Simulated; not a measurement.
TaNH₄OF₄: several calculations on one system

**1. Relaxation**

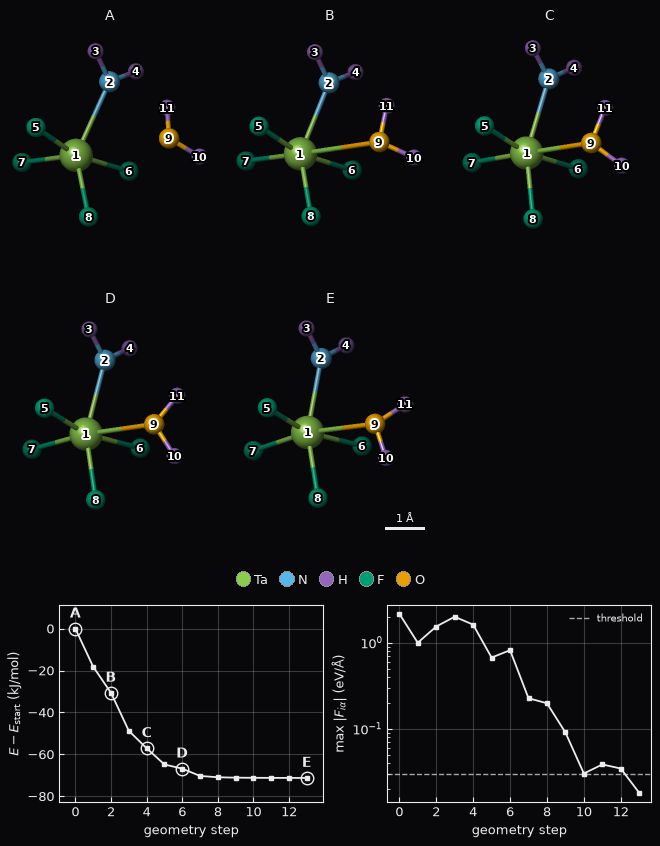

Frames of a relaxation of TaNH4OF4, marked on the history of the run. The picture is a ball-and-stick view, seen at a tilt.

The run was meant to prepare an end point of a later path (reaction) calculation, from a guessed geometry; whether the relaxed structure still is that end point isn't judged here.

All numbers below come from RKS PBE0/def2-SVP.

The input:
```yaml
crystal:
  periodic: [false, false, false]
  atoms:
    - { symbol: Ta, position_ang: [-0.028616, 0.25975, 0.073892] }
    - { symbol: "N", position_ang: [2.058464, 0.152826, 0.167693] }
    - { symbol: H, position_ang: [2.587387, 0.442549, 0.985498] }
    - { symbol: H, position_ang: [2.636391, 0.002381, -0.655105] }
    - { symbol: F, position_ang: [0.095267, 0.683702, 1.898962] }
    - { symbol: F, position_ang: [0.245458, -0.41577, -1.667352] }
    - { symbol: F, position_ang: [-0.631236, 1.928422, -0.465262] }
    - { symbol: F, position_ang: [-1.448918, -0.927917, 0.345157] }
    - { symbol: O, position_ang: [1.113865, -2.574772, 1.046001] }
    - { symbol: H, position_ang: [1.01912, -3.230877, 0.343215] }
    - { symbol: H, position_ang: [1.876817, -2.019496, 0.762] }
basis:
  gaussian: { orbitals: def2-SVP }
hamiltonian:
  xc: pbe0
relax:
  f_tol: 0.03
  max_steps: 50
```

Run as
```bash
dft run input.yaml --threads 4 --pin off --max-ram 5120MiB --backend cpu --events-out ev --progress --plain --runs-dir out
```

Question: Describe the path.

Answer: The largest move after the best rigid fit is that of H10, 1.00 Å. Largest moves by element: H 1.00 Å, O 0.58 Å, F 0.44 Å, Ta 0.37 Å, N 0.32 Å. Some distances before and after: Ta1–O9 3.207 → 2.287 Å, Ta1–H10 3.654 → 2.760 Å, Ta1–H11 3.049 → 2.884 Å, Ta1–N2 2.092 → 1.987 Å. New bonds form, among them: Ta1–O9 (3.21 → 2.29 Å). Among the angles between lasting bonds that change: N2–Ta1–F8 135.9° → 156.4°, F7–Ta1–F8 111.5° → 99.0°, N2–Ta1–F7 112.5° → 104.6°. After 13 geometry steps the energy has fallen by 71.2 kJ/mol. The largest force component goes from 2.2 to 0.018 eV/Å. The run took 48 s on 4 threads of Arm Neoverse V1 (shared host), peak memory 0.41 GiB. From step 0 to 2: O9 moves most (0.39 Å), energy −30.6 kJ/mol. From step 2 to 4: H10 moves most (0.39 Å), energy −26.4 kJ/mol. From step 4 to 6: H11 moves most (0.34 Å), energy −9.74 kJ/mol. From step 6 to 13: H11 moves most (0.30 Å), energy −4.44 kJ/mol.

```tsv
step	E − E(0), kJ/mol	largest force component, eV/Å
0	0.00	2.1606
1	-18.20	0.9957
2	-30.62	1.5340
3	-48.76	1.9918
4	-57.06	1.6138
5	-64.82	0.6695
6	-66.81	0.8160
7	-70.29	0.2263
8	-70.92	0.1979
9	-71.11	0.0907
10	-71.18	0.0303
11	-71.22	0.0387
12	-71.23	0.0346
13	-71.24	0.0181
```

Limits of the set-up: the start holds two separate molecules, 2.3 Å apart at their closest, whose relative position is a soft coordinate and is computed without a dispersion correction.

**2. Relaxation**

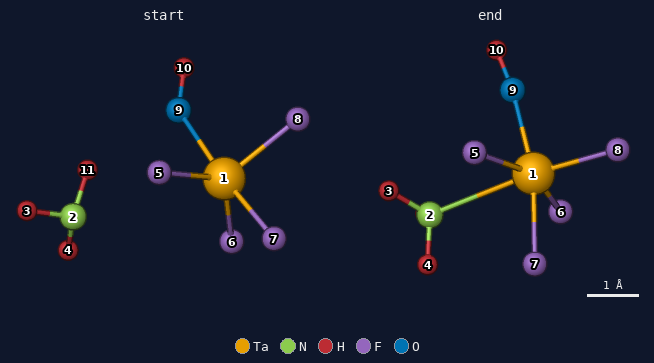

The structure of TaNH$_{4}$OF$_{4}$ before (left) and after (right) a relaxation, at one scale.

The picture is a ball-and-stick view, seen at a tilt.

The run was meant to prepare an end point of a later path (reaction) calculation, from a guessed geometry; whether the relaxed structure still is that end point isn't judged here.

All numbers below come from an electronic-structure code, RKS PBE0/def2-SVP. Settings: no spin polarisation; force threshold 0.03 eV/Å; at most 50 steps.

Q: What changed between the two?

A: F7 moves most after the best rigid fit: 1.56 Å. By element the largest moves are F 1.56 Å, H 1.47 Å, N 0.63 Å, Ta 0.46 Å, O 0.42 Å. Some distances before and after: Ta1–H4 3.974 → 2.794 Å, Ta1–H3 4.026 → 2.889 Å, Ta1–N2 3.339 → 2.334 Å, Ta1–H11 3.196 → 2.900 Å. New bonds form, among them: Ta1–N2 (3.34 → 2.33 Å). Bond angles that change, for instance: Ta1–O9–H10 144.7° → 172.9°, F5–Ta1–F6 129.3° → 157.5°, F5–Ta1–F8 116.2° → 101.0°. After 30 accepted moves (34 points after the start) the energy has fallen by 113.0 kJ/mol. Largest force component: 1.4 eV/Å at the start, 0.0037 eV/Å at the end. The line search rejected the trial steps at points 16, 18, 19, 22 of the run, counted from 0. The forces were under the threshold at step 15 (counted from 0), but the run went on from there.

Limits of the set-up: the start holds two separate molecules, 2.2 Å apart at their closest, whose relative position is a soft coordinate and is computed without a dispersion correction.

**3. Path**

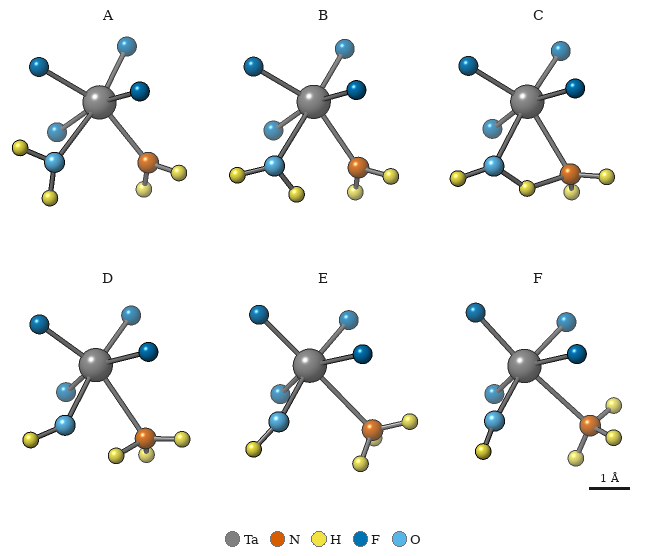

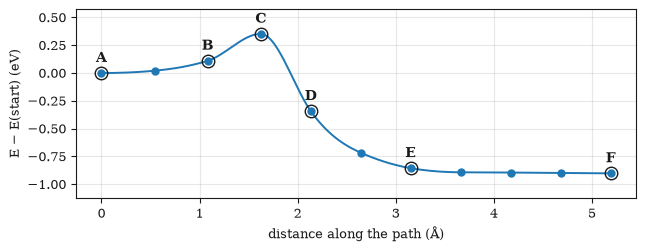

A search for the minimum-energy path of TaNH$_{4}$OF$_{4}$ by the nudged elastic band. Images are numbered from 0 (start) to 10 (end). Frames A to F are images 0, 2, 3, 4, 6, 10. Style: ball-and-stick. Shown at a tilt.

All numbers below come from RKS PBE0/def2-SVP. Settings: 9 movable images; climbing image; force threshold 0.05 eV/Å; iteration limit 60; starting path through a guess of the saddle point.

Q: What happens along the path, and what is the barrier?

A: A hydrogen atom shifts from one atom to another. Breaking: H–O (0.96 → 3.13 Å). Forming: H–N (2.95 → 1.02 Å). The highest point, image 3, lies 0.35 eV above the start and 1.25 eV above the end; the end is at −0.90 eV relative to the start. The band converged in 29 iterations, with a climbing image at the top.

Cost: 14 min on 4 threads of Arm Neoverse V1 (shared host), peak memory 0.42 GiB.
